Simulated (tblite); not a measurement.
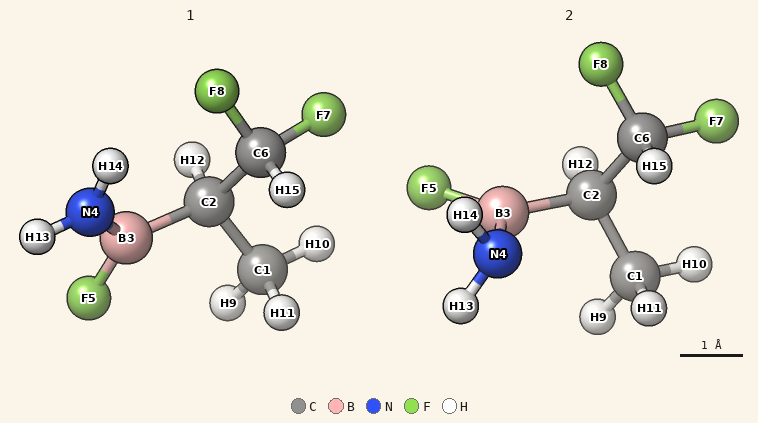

Two geometries of C₃H₇BF₃N, drawn at one scale. One is the start of a relaxation, the other its converged end. Style: ball-and-stick. Shown at a tilt.

Computed with tblite 0.8.0, GFN2-xTB geometry optimisation, gas phase. 

> Which of the two is the end point?

Structure 1 is the relaxed one. The largest move after the best rigid fit is that of F5, 1.91 Å. By element the largest moves are F 1.91 Å, H 1.38 Å, N 0.83 Å, B 0.42 Å, C 0.32 Å. Some distances before and after: B3–N4 1.519 → 1.380 Å, B3–F5 1.449 → 1.339 Å, N4–H13 1.052 → 1.006 Å, N4–H14 1.044 → 1.004 Å. Bond angles that change, for instance: B3–N4–H14 107.0° → 124.9°, B3–N4–H13 105.5° → 121.6°, H13–N4–H14 106.4° → 113.5°. Among other motions, groups turn about C2–B3 by about 80°. The energy falls by 32.2 kcal/mol in 126 geometry steps.

The GFN2-xTB geometry optimisation behind this (15 atoms in its input) took 0.45 s of wall time on one thread of AMD EPYC 9R45, with a peak memory of 0.18 GiB. The host was shared with other jobs.
